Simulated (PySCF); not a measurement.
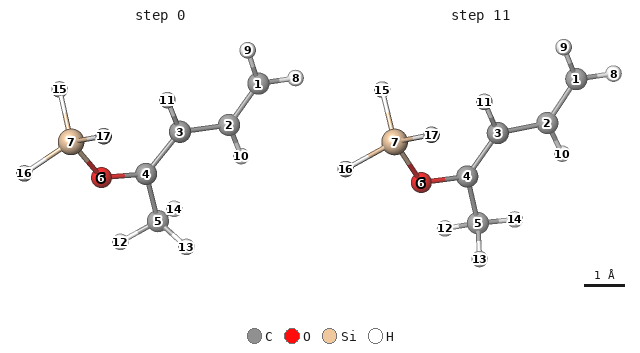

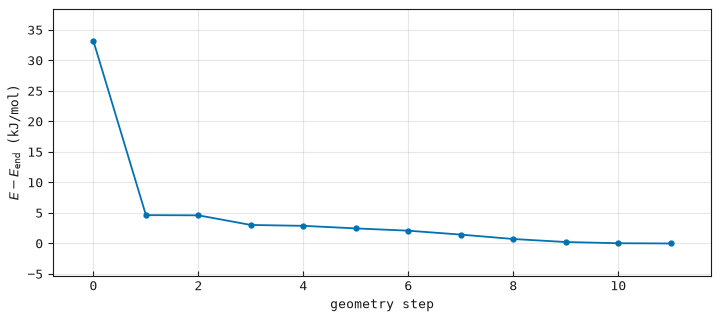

First and last geometry of a relaxation of C₅H₁₀OSi, with the history of the run. The picture is a ball-and-stick view, seen at a tilt.

The start comes from GFN2-xTB. Its atoms were then displaced at random by about 0.01 Å.

Theory: PySCF 2.14.0, density-fitted response routines, PBE0-D3(BJ)/def2-SVP geometry optimisation, gas phase. 

> Read the history and describe the run.

It converged. The largest move after the best rigid fit is that of H13, 0.76 Å. Largest moves by element: H 0.76 Å, O 0.13 Å, C 0.13 Å, Si 0.09 Å. Near-neighbour distances that change, for instance: O6–Si7 1.627 → 1.682 Å, Si7–H16 1.439 → 1.486 Å, C1–C2 1.297 → 1.342 Å, C4–O6 1.315 → 1.355 Å. Among the angles between lasting bonds that change: C4–O6–Si7 135.5° → 128.1°, O6–Si7–H16 99.8° → 104.8°, C3–C4–C5 122.2° → 126.8°. Among other motions, groups turn about C4–C5 by about 40°. Over 11 geometry steps the energy falls by 33.2 kJ/mol. Cost: 2.1 min on 1 thread of Arm Neoverse V2 (shared host).
